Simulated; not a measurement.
# 1T-ZrSe2 monolayer in a perpendicular field

Wanted: the out-of-plane response of the 1T-ZrSe2 monolayer. A positive field points along +c.

Program: an electronic-structure code. Level of theory: plane-wave DFT, PBEsol-D3(BJ), built-in PAW, in the first sound run; inputs show where later runs differ. Results are calculated unless marked as measured.

## 1. Set-up

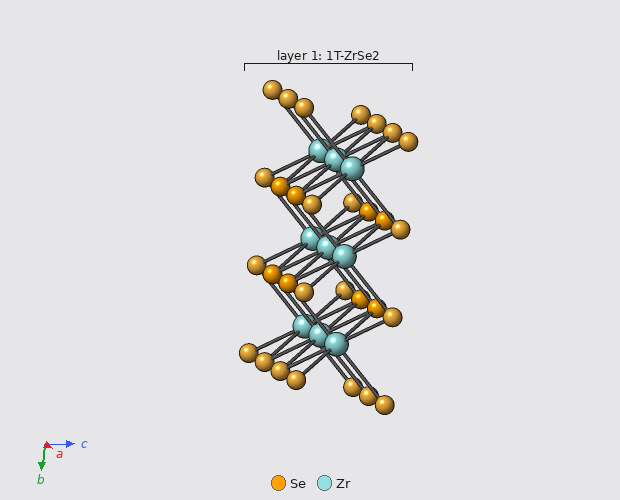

The cell as given, from the side, with the c axis across the page (selenium orange, zirconium light teal). 2×2×1 cells are drawn. Some periodic images of atoms are drawn too.

The cell holds 3 atoms: 2 Se and 1 Zr. Its edges and angles: a = 3.800 Å, b = 3.800 Å, c = 21.463 Å, α = 90.0°, β = 90.0°, γ = 120.0°. Vacuum lies along c.

## 2. Relaxation

The starting cell is a guess, so the in-plane lattice and the atoms are relaxed first, with the slab cut off from its images along the normal. The program lengthens the vector along the normal by itself, so c and the volume that it reports differ from the typed ones.

input.yaml reads:

```yaml
crystal:
  lattice:
    - [3.8, 0.0, 0.0]
    - [-1.9, 3.2908965344, 0.0]
    - [0.0, 0.0, 21.4633461662]
  atoms:
    - { symbol: Se, position: [0.6666666667, 0.3333333333, 0.4193195194] }
    - { symbol: Zr, position: [0.0, 0.0, 0.5] }
    - { symbol: Se, position: [0.3333333333, 0.6666666667, 0.5806804806] }
  periodic: [true, true, false]
kpoints:
  mp_grid: { grid: [12, 12, 1] }
hamiltonian:
  xc: pbesol
  dispersion: d3bj
scf:
  occupations: { method: fermi_dirac, width: 0.05 }
  convergence: { dr2_threshold: 1.0e-09 }
relax:
  f_tol: 0.004
  max_steps: 90
  cell: {}
output:
  write_potential: true
  write_density: true
  volumetric_format: npy
```

On the command line:

```bash
> dft run input.yaml --threads 2 --pin off --max-ram 3072MiB --backend cpu --events-out ev --progress --plain --runs-dir out
```

Numbers of over 12 decimals in the logs are rounded to 6 here.

The program printed:

```text
Warning: crystal.periodic: the lattice vector that does not repeat stood 0.000° off the slab's normal, 21.463 Å along it as the deck builds it. The run solves the slab on a vector along the normal, 30.727 Å long, with every atom where it was (on the deck's vector they left 18.00 Å outside them, and the widest stretch free of ions among them is 1.73 Å). A fractional position that the run reports is one of the run's ce [...]
Warning: relax.cell: scf.convergence.dr2_threshold = 1e-9 eV is looser than the 1.65506566743e-10 eV advised for a relaxation that steers and ends on the stress (1e-10 eV for each atom of the cell: 3, times the square of relax.cell.stress_2d_tol = 0.05 N/m over 13.5 Å (the atoms' height at the walk's start and 5 Å past either face), 3.714e-2 GPa, over a crystal's default 0.05). What an SCF threshold leaves in a stress goes as its square root, and in the free energy as the threshold itself, and one threshold admits the most on a small cell: [figures from the program's tests cut] Set scf.convergence.dr2_threshold to 1.65506566743e-10 eV or tighter. [rest of the remark cut]
crystal.periodic: the lattice vector that does not repeat stood 0.000° off the slab's normal, 21.463 Å along it as the deck builds it. The run solves the slab on a vector along the normal, 30.727 Å long, with every atom where it was (on the deck's vector they left 18.00 Å outside them, and the widest stretch free of ions among them is 1.73 Å). A fractional position that the run reports is one of the run's cell, which [...]
Engine: dft, aarch64-unknown-linux-gnu
Pseudopotentials: kind: paw
Pseudopotential: Se, paw, valence charge 16, recommended cutoff 420 eV (normal), Se.paw
Pseudopotential: Zr, paw, valence charge 12, recommended cutoff 420 eV (normal), Zr.paw
Functional definition: PBEsol
  exchange = pbesol_x
  correlation = pbesol_c
Crystal: 3 atoms, lattice volume = 384.250 Å³
Basis set: ecut = 420 eV, 7519 PW (Γ), exchange–correlation on 54×54×432 points (8 copies of the dense FFT grid, shifted against one another)
Bands: 27, of which v1, the nominal top of the filled ones, is band 22 counted from 1 (21 counted from 0)
Symmetry: 12 space group operations
Space group: P-3m1 (ITA 164), of the structure as read, at distance tolerance 7.3e-5 Å
k-points: 19 of 144
Non-local potential: Se, projectors of the file, l = 0: 2, l = 1: 2, l = 2: 3, l = 3: 1
Non-local potential: Zr, projectors of the file, l = 0: 3, l = 1: 2, l = 2: 2, l = 3: 2
PAW form: soft (Blöchl's): semilocal exchange-correlation on the pseudo side does not see the compensation charge
PAW frozen core: Se, regenerated for the run's functional, and the local potential with it (the file was generated under x = pbe(κ = 0.804, μ = 0.219515), c = pbe(β = 0.066725))
PAW frozen core: Zr, regenerated for the run's functional, and the local potential with it (the file was generated under x = pbe(κ = 0.804, μ = 0.219515), c = pbe(β = 0.066725))
PAW one-centre angular grid: Se, 590 points (default); XC on 64 Gauss nodes
PAW one-centre angular grid: Zr, 590 points (default); XC on 64 Gauss nodes
Initial density: superposition of atomic densities (neutral atoms: chi_scale 0, normalization atom), corrected by the library's trained network
Initial wavefunctions: pseudopotential atomic-orbital guess
Functional: x = pbesol(κ = 0.804, μ = 0.123457), c = pbesol(β = 0.046)
SCF iter   1: F=—  HF=-14981.355562 eV  |F-HF|=—  |Δ(HF+E_count)|=         —  Δρ=1.21e-3  dr2=9.27e-3  ethr=1.77e-3  ⟨swp⟩=11.1  Hψ=2954  notcnv=0
preconditioner: auto → LDOS  [insulator: Δε(μ)=0.237 eV  Ē_g=7.328 eV  σ=0.050 eV  W_gap=0.51  n_scr=18 (ndim 8)  ℏωp=7.6 eV  f_vac=0.769  D(μ)=0.41/eV (n_scr^D=4)  ε∞_Penn≈2.1  β→1.0]
SCF iter   2: F=—  HF=-14981.357573 eV  |F-HF|=—  |Δ(HF+E_count)|=   2.01e-3  Δρ=1.49e-3  dr2=2.85e-2  ethr=2.11e-5  ⟨swp⟩=3.5  Hψ=1459  notcnv=0  defer=2
SCF iter   3: F=—  HF=-14981.353853 eV  |F-HF|=—  |Δ(HF+E_count)|=   3.72e-3  Δρ=6.91e-4  dr2=9.52e-3  ethr=2.11e-5  ⟨swp⟩=3.8  Hψ=1143  notcnv=0  defer=2
SCF iter   4: F=—  HF=-14981.352593 eV  |F-HF|=—  |Δ(HF+E_count)|=   1.26e-3  Δρ=1.73e-4  dr2=3.07e-4  ethr=2.11e-5  ⟨swp⟩=2.2  Hψ=682  notcnv=0  defer=2
SCF iter   5: F=—  HF=-14981.352476 eV  |F-HF|=—  |Δ(HF+E_count)|=   1.17e-4  Δρ=4.47e-5  dr2=5.22e-5  ethr=6.98e-7  ⟨swp⟩=3.5  Hψ=893  notcnv=0  defer=2
SCF iter   6: F=—  HF=-14981.352469 eV  |F-HF|=—  |Δ(HF+E_count)|=   6.78e-6  Δρ=1.03e-5  dr2=2.57e-6  ethr=1.19e-7  ⟨swp⟩=2.9  Hψ=820  notcnv=0  defer=2
SCF iter   7: F=—  HF=-14981.352555 eV  |F-HF|=—  |Δ(HF+E_count)|=   8.59e-5  Δρ=2.48e-6  dr2=9.25e-8  ethr=5.85e-9  ⟨swp⟩=2.9  Hψ=812  notcnv=0  defer=2
SCF iter   8: F=—  HF=-14981.352555 eV  |F-HF|=—  |Δ(HF+E_count)|=   6.00e-8  Δρ=4.27e-7  dr2=1.10e-9  ethr=2.10e-10  ⟨swp⟩=3.3  Hψ=969  notcnv=0  defer=2
SCF iter   9: F=-14981.352555 eV  HF=-14981.352555 eV  |F-HF|=6.18e-11  |Δ(HF+E_count)|=   2.12e-9  Δρ=1.53e-7  dr2=3.90e-10  ethr=2.27e-12  ⟨swp⟩=11.3  Hψ=3608  notcnv=0
SCF 1 converged in 9 iterations: F = -14981.352555 eV  dr2 = 3.90e-10
  greatest PAW one-centre occupation: 1.000 electrons in one spin orbital (limit 2), on the Se atom at site 2 (counted from 0), in its partial waves of l = 2
relax step   1: F+E_penalty+E_count = -14981.35255470 eV  Δ(F+E_penalty+E_count) = +0.000e0 eV  max|allowed force component| = 1.644e0 eV/Å  Δτ_max = 0.0000 Å  P = -5.281 N/m  Ω = 384.250 Å³  fix = [c, alpha, beta]  reactions: c -0.000 N/m  (9 SCF iters, accepted)
Crystal: 3 atoms, lattice volume = 377.844 Å³
Basis set: ecut = 420 eV, 7375 PW (Γ), exchange–correlation on 54×54×432 points (8 copies of the dense FFT grid, shifted against one another)
Initial density: handed on by an earlier stage of this run
Initial wavefunctions: those handed on with the density
iter 1 solved again at ethr=6.93e-4 eV; its pass at ethr=3.10e-3 eV (dr2=3.05e-1 eV) is discarded
SCF iter   1: F=—  HF=-14981.745639 eV  |F-HF|=—  |Δ(HF+E_count)|=         —  Δρ=4.57e-3  dr2=3.06e-1  ethr=6.93e-4  ⟨swp⟩=2.0  Hψ=3370  notcnv=0
preconditioner: auto → Resta (q_TF=auto, 1.907 Å⁻¹)  ε∞=2.0  [insulator: Δε(μ)=0.368 eV  Ē_g=7.813 eV  σ=0.050 eV  W_gap=0.94  n_scr=18 (ndim 8)  ℏωp=7.6 eV  f_vac=0.782  D(μ)=0.05/eV (n_scr^D=0)  ε∞_Penn≈2.0  vacuum switching on, ρ_ref=4.4e-3 e/Å³]
SCF iter   2: F=—  HF=-14981.712536 eV  |F-HF|=—  |Δ(HF+E_count)|=   3.31e-2  Δρ=3.52e-3  dr2=1.30e-1  ethr=6.93e-4  ⟨swp⟩=3.7  Hψ=906  notcnv=0
SCF iter   3: F=—  HF=-14981.688436 eV  |F-HF|=—  |Δ(HF+E_count)|=   2.41e-2  Δρ=1.11e-3  dr2=4.67e-3  ethr=2.94e-4  ⟨swp⟩=3.1  Hψ=960  notcnv=0
[...]
iter 1 solved again at ethr=5.38e-6 eV; its pass at ethr=3.10e-3 eV (dr2=2.37e-3 eV) is discarded
SCF iter   1: F=—  HF=-14981.712790 eV  |F-HF|=—  |Δ(HF+E_count)|=         —  Δρ=8.26e-4  dr2=2.49e-3  ethr=5.38e-6  ⟨swp⟩=3.2  Hψ=3840  notcnv=0
preconditioner: auto → LDOS  [insulator: Δε(μ)=0.290 eV  Ē_g=7.977 eV  σ=0.050 eV  W_gap=0.88  n_scr=18 (ndim 8)  ℏωp=7.7 eV  f_vac=0.776  D(μ)=0.09/eV (n_scr^D=2)  ε∞_Penn≈1.9  β→1.0]
SCF iter   2: F=—  HF=-14981.712302 eV  |F-HF|=—  |Δ(HF+E_count)|=   4.88e-4  Δρ=3.11e-4  dr2=5.09e-4  ethr=5.38e-6  ⟨swp⟩=3.8  Hψ=1203  notcnv=0
SCF iter   3: F=—  HF=-14981.712176 eV  |F-HF|=—  |Δ(HF+E_count)|=   1.26e-4  Δρ=1.15e-4  dr2=2.53e-4  ethr=1.16e-6  ⟨swp⟩=3.9  Hψ=1116  notcnv=0
SCF iter   4: F=—  HF=-14981.712129 eV  |F-HF|=—  |Δ(HF+E_count)|=   4.71e-5  Δρ=5.78e-5  dr2=3.97e-5  ethr=5.74e-7  ⟨swp⟩=2.8  Hψ=703  notcnv=0
SCF iter   5: F=—  HF=-14981.712125 eV  |F-HF|=—  |Δ(HF+E_count)|=   4.25e-6  Δρ=8.91e-6  dr2=6.76e-7  ethr=9.03e-8  ⟨swp⟩=2.7  Hψ=780  notcnv=0
SCF iter   6: F=—  HF=-14981.712211 eV  |F-HF|=—  |Δ(HF+E_count)|=   8.63e-5  Δρ=3.79e-6  dr2=1.34e-7  ethr=1.54e-9  ⟨swp⟩=4.3  Hψ=1244  notcnv=0
SCF iter   7: F=—  HF=-14981.712211 eV  |F-HF|=—  |Δ(HF+E_count)|=   1.71e-8  Δρ=7.40e-7  dr2=1.49e-9  ethr=3.04e-10  ⟨swp⟩=2.3  Hψ=685  notcnv=0
SCF iter   8: F=-14981.712211 eV  HF=-14981.712211 eV  |F-HF|=5.82e-10  |Δ(HF+E_count)|=   6.73e-9  Δρ=1.52e-7  dr2=1.32e-10  ethr=2.27e-12  ⟨swp⟩=12.1  Hψ=3872  notcnv=0
SCF 3 converged in 8 iterations: F = -14981.712211 eV  dr2 = 1.32e-10
relax step   3: F+E_penalty+E_count = -14981.71221100 eV  Δ(F+E_penalty+E_count) = -2.494e-2 eV  max|allowed force component| = 9.859e-3 eV/Å  Δτ_max = 0.0454 Å  P = -0.451 N/m  Ω = 368.273 Å³  energy of the carried Pulay correction = +3.256e-4 eV  fix = [c, alpha, beta]  reactions: c -0.000 N/m  (8 SCF iters, accepted)
[...]
relax step   4: F+E_penalty+E_count = -14981.71442635 eV  Δ(F+E_penalty+E_count) = -2.215e-3 eV  max|allowed force component| = 6.100e-3 eV/Å  Δτ_max = 0.0115 Å  P = +0.049 N/m  Ω = 363.569 Å³  energy of the carried Pulay correction = +4.241e-4 eV  fix = [c, alpha, beta]  reactions: c +0.000 N/m  (7 SCF iters, accepted)
[...]
relax step   5: F+E_penalty+E_count = -14981.71443407 eV  Δ(F+E_penalty+E_count) = -7.723e-6 eV  max|allowed force component| = 6.119e-4 eV/Å  Δτ_max = 0.0001 Å  P = -0.002 N/m  Ω = 363.884 Å³  energy of the carried Pulay correction = +4.175e-4 eV  fix = [c, alpha, beta]  reactions: c -0.000 N/m  (5 SCF iters, accepted)
Basis set: ecut = 420 eV, 7123 PW (Γ), exchange–correlation on 50×50×432 points (8 copies of the dense FFT grid, shifted against one another)
Initial wavefunctions: pseudopotential atomic-orbital guess (no wavefunctions were taken with the density)
iter 1 solved again at ethr=6.21e-7 eV; its pass at ethr=3.10e-3 eV (dr2=2.73e-4 eV) is discarded
SCF iter   1: F=—  HF=-14981.713897 eV  |F-HF|=—  |Δ(HF+E_count)|=         —  Δρ=1.92e-5  dr2=1.67e-7  ethr=6.21e-7  ⟨swp⟩=6.1  Hψ=4880  notcnv=0
eigensolver tolerance schedule: the retry pair's looser diagonalisation over-reported the residual by 1634.71 of it (diagonalisation noise at 0.49 of the residual, at the tolerance the schedule requests for it); recorded, not acted on — ethr = c·dr2/N_el stays at c = 1.0e-1
preconditioner: auto → LDOS  [insulator: Δε(μ)=0.200 eV  Ē_g=8.009 eV  σ=0.050 eV  W_gap=0.74  n_scr=18 (ndim 8)  ℏωp=7.8 eV  f_vac=0.776  D(μ)=0.19/eV (n_scr^D=2)  ε∞_Penn≈1.9  β→1.0]
SCF iter   2: F=—  HF=-14981.713986 eV  |F-HF|=—  |Δ(HF+E_count)|=   8.90e-5  Δρ=3.11e-6  dr2=4.75e-8  ethr=3.80e-10  ⟨swp⟩=4.6  Hψ=1411  notcnv=0
SCF iter   3: F=—  HF=-14981.713986 eV  |F-HF|=—  |Δ(HF+E_count)|=   1.22e-7  Δρ=2.91e-6  dr2=8.21e-8  ethr=1.08e-10  ⟨swp⟩=2.9  Hψ=1086  notcnv=0
SCF iter   4: F=—  HF=-14981.713986 eV  |F-HF|=—  |Δ(HF+E_count)|=   1.44e-8  Δρ=9.68e-7  dr2=9.92e-9  ethr=1.08e-10  ⟨swp⟩=3.7  Hψ=1081  notcnv=0
SCF iter   5: F=-14981.713986 eV  HF=-14981.713986 eV  |F-HF|=2.11e-10  |Δ(HF+E_count)|=  4.84e-10  Δρ=2.79e-7  dr2=2.38e-10  ethr=2.27e-12  ⟨swp⟩=12.5  Hψ=4316  notcnv=0
SCF 6 converged in 5 iterations: F = -14981.713986 eV  dr2 = 2.38e-10
relax step   6: F+E_penalty+E_count = -14981.71398566 eV  Δ(F+E_penalty+E_count) = +4.484e-4 eV  max|allowed force component| = 4.136e-4 eV/Å  Δτ_max = 0.0000 Å  P = -0.001 N/m  Ω = 363.884 Å³  fix = [c, alpha, beta]  reactions: c -0.000 N/m  stress off target by 1.43e-3 N/m on what of the cell is left free  SCF on the basis re-selected at this cell (its energy is not comparable with the rows above)  (5 SCF iters)
basis re-selected at this cell: Δ(F+E_penalty+E_count) = +4.484e-4 eV, ΔP = +0.000 N/m vs the last step (what re-selecting the basis moved, of the pressure what is left beyond the Pulay correction that the steps carried, after the strain that the cell walked since its last selection, with what the two solves' SCF thresholds leave and, on support functions, any second-order correction that the steps lacked; it is no measure of the basis error at this ecutwfc). The dense FFT grid was sized anew with the basis: this SCF ran on 25×25×216 points, the steps before it on 27×27×216, so part of this shift can come from that change (see relax.cell in the input reference). [rest of the remark cut]
SCF converged after 5 iterations
Free energy (F): -14981.713986 eV
Harris-Foulkes:  -14981.713986 eV  (|F-HF|=2.11e-10)
Internal energy: -14981.712205 eV  (E = F + TS)
E sigma→0 (E₀):  -14981.713096 eV
Entropy (-TS):   -0.001780 eV (-0.593 meV/atom)
Fermi energy:    -5.353244 eV
--- Per-component energies (eV) ---
  E_band       = -1522.864543
  E_kinetic    = 571.820507
  E_local      = -94604.524591  (includes V_loc(G=0)·N_el)
  E_nonlocal   = -1106.326772
  E_hartree    = 46823.986813
  E_xc         = -368.425570
  E_vxc        = -388.109093  (∫ρ·V_xc dr)
  E_paw        = -6634.395646  (= ΣΔE_a)
  E_vpaw       = 356.303254  (= ΣTr[D̂ρ^β])
  E_aug_tail   = -0.001163  (compensation charges beyond the density's cutoff)
  E_ewald      = 40334.678391
  E_disp       = -0.706796  (pairwise vdW)
  E_core_change = 2.182621  (= ΣΔE_core)
  E_smearing   = -0.001780  (= −TS)
  E_closure    = -0.000000  (closes the sum)
  Σ components = -14981.713986   (vs F -14981.713986, Δ=0.00e0)
--- Forces (eV/Å), atoms counted from 1 ---
  atom   1  Se     0.00000000     0.00000000     0.00041356
  atom   2  Zr     0.00000000     0.00000000     0.00000000
  atom   3  Se     0.00000000    -0.00000000    -0.00041356
  max |Σ_I F_I| component: 0.00e0 eV/Å
--- 2D stress c σ (N/m, compression-positive) ---
       -0.001435       0.000000       0.000000
        0.000000      -0.001435       0.000000
        0.000000       0.000000       0.000000
  P = ½ c Tr σ = -0.0014 N/m
--- Band table (eV; the first three rows and the last of 19) ---
  k-point 0: bands = [... 18 lower, -8.0199, -6.8446, -5.4263, -5.4263, -4.3910, -4.3910, -3.9250, -0.9265, ... 1 higher]
  k-point 1: bands = [... 18 lower, -7.9836, -6.6127, -6.0797, -5.7213, -4.3262, -4.0726, -3.7336, -1.3705, ... 1 higher]
  k-point 2: bands = [... 18 lower, -7.9030, -7.1918, -6.3530, -6.1629, -4.4932, -3.5751, -3.3716, -1.8264, ... 1 higher]
  k-point 18: bands = [... 18 lower, -9.1307, -7.7798, -7.7798, -7.6471, -3.5110, -3.0480, -3.0480, -0.9137, ... 1 higher]
  the weakly bound empty levels are not read free of the cell's end (no_gap_told)
--- Relaxed structure (5 steps of the walk, 5 accepted, 1 SCFs on fresh bases) ---
  F+E_penalty+E_count = -14981.71398566 eV   max|allowed force component| = 4.136e-4 eV/Å   (the final SCF, on the basis selected at the relaxed cell)
  cell:  # Å, volume = 363.8838 Å³
    - [3.697925, 0.0, 0.0]
    - [-1.848963, 3.202497, 0.0]
    - [0.0, 0.0, 30.726692]
  atoms:
    - { symbol: Se, position: [0.666667, 0.333333, 0.297400] }
    - { symbol: Zr, position: [0, 0, 0.349262] }
    - { symbol: Se, position: [0.333333, 0.666667, 0.401124] }
```

It took 81 s on 2 threads of Arm Neoverse N1, shared host; peak memory 0.68 GiB.

The steps of the relaxation:

| step | energy less that of the first step (eV) | largest force component (eV/Å) | volume (Å³) |
| --- | --- | --- | --- |
| 1 | 0.0000 | 1.6438 | 384.25 |
| 2 | -0.3347 | 0.2461 | 377.84 |
| 3 | -0.3597 | 0.0099 | 368.27 |
| 4 | -0.3619 | 0.0061 | 363.57 |
| 5 | -0.3619 | 0.0006 | 363.88 |
| 6* | -0.3614 | 0.0004 | 363.88 |

Relaxation steps marked * repeat the geometry before them on a plane-wave basis chosen anew for their cell, so energy and pressure can jump there.

Forces are held to the 12 operations that the run works with; a distortion that breaks them can't arise in this run.

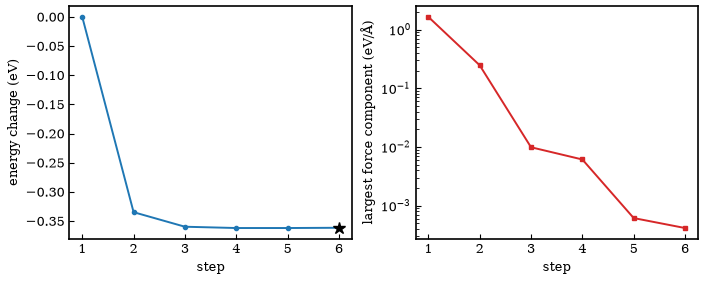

Energy and largest force along the relaxation. Stars mark steps on a basis chosen anew.

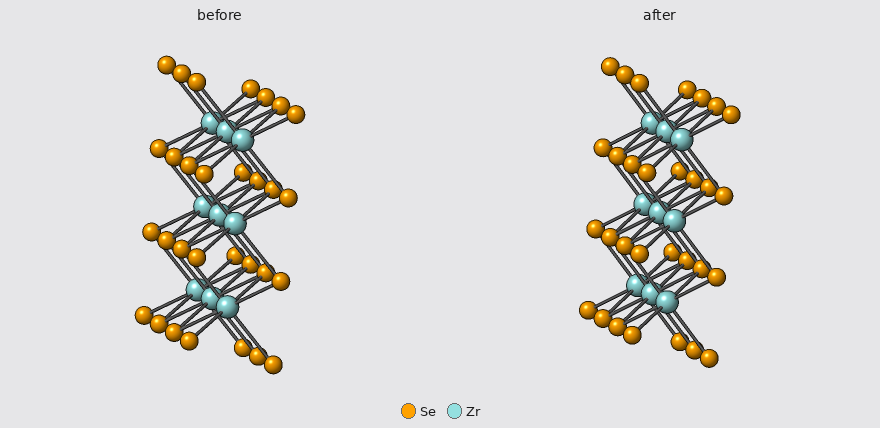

Before and after, at one scale.

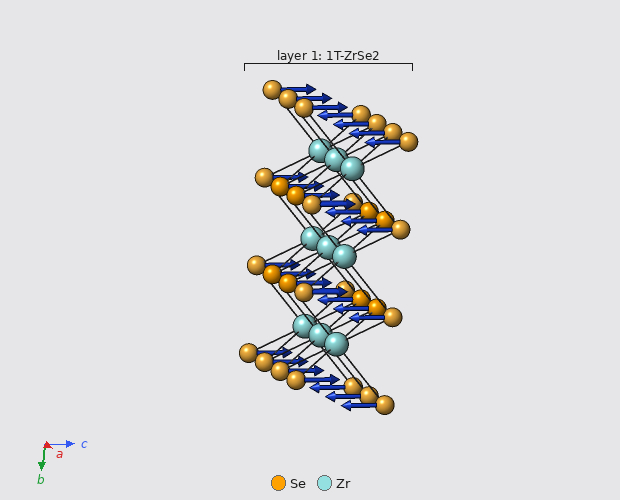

Displacements in the relaxation, exaggerated, measured against the changing cell; the longest in the cell stands for 0.14 Å. 2×2×1 cells are drawn. Some periodic images of atoms are drawn too.

| cell as run | before | after | change |
| --- | --- | --- | --- |
| a (Å) | 3.800 | 3.698 | -2.7 % |
| b (Å) | 3.800 | 3.698 | -2.7 % |

The atoms that moved most (Å, along periodic axes as changes of fractional coordinates times the final cell, across vacuum about the mean position):

| atom | dx | dy | dz | length |
| --- | --- | --- | --- | --- |
| Se1 | 0.000 | 0.000 | 0.138 | 0.138 |
| Se3 | 0.000 | 0.000 | -0.138 | 0.138 |

Final coordinates:

```cif
data_structure
_symmetry_space_group_name_H-M 'P 1'
_symmetry_Int_Tables_number 1
_cell_length_a 3.6979
_cell_length_b 3.6979
_cell_length_c 30.7267
_cell_angle_alpha 90.000
_cell_angle_beta 90.000
_cell_angle_gamma 120.000
_cell_volume 363.88
loop_
_atom_site_label
_atom_site_type_symbol
_atom_site_fract_x
_atom_site_fract_y
_atom_site_fract_z
_atom_site_occupancy
Se1 Se 0.66667 0.33333 0.29740 1
Zr2 Zr 0.00000 0.00000 0.34926 1
Se3 Se 0.33333 0.66667 0.40112 1
```

Numbers from this step:

```
energy at zero smearing : -14981.7131 eV
```

The lattice constant a goes from 3.800 to 3.698 Å.

(Continued in part 2 of 3.)

[Logs are printed without paths, hosts, clocks, repeated set-up lines and the standing remarks that a program may print on its own settings, such as how far it seeks lower states.]

[Hosts, paths, dates, database ids (printed as entryN), source tags and the programs' standing remarks are cut or masked in the printed files.]

[Maps of the electrostatic potential energy from the program leave out the sawtooth potential of an applied field or a dipole correction, so their vacuum need not be flat; planar profiles and work functions include it.]
